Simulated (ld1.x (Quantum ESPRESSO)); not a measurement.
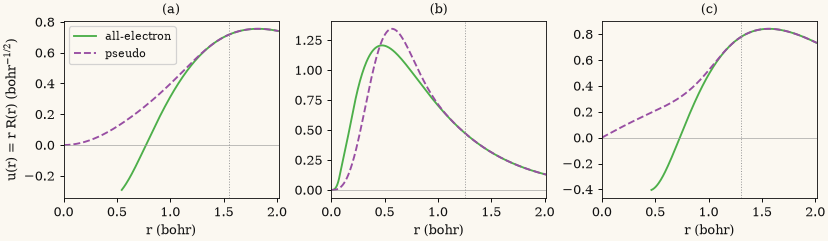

Partial waves u(r) = r R(r), all-electron (solid) and pseudo (dashed). Dotted lines mark the matching radii. The all-electron curves start outside the innermost oscillations, which aren't drawn.

ld1.x (Quantum ESPRESSO) 7.5, PBE, scalar-relativistic. The levels are (a) -22.67 eV, (b) -61.94 eV, (c) -33.45 eV.

> Identify the atom and the shell in each panel.

Arsenic (As), core [Ar], valence 3d10 4s2 4p1 (charge +2): (a) 4p, (b) 3d, (c) 4s.

> Are the pseudo-waves norm-conserving?

Yes. The TM scheme keeps the all-electron norm inside the radius.

The potential isn't sound: its ghost test gives ghost state below the valence levels: p at -625.8 eV.

Timing: the calculation behind this took 3.6 s of wall time on one thread (processor not recorded).
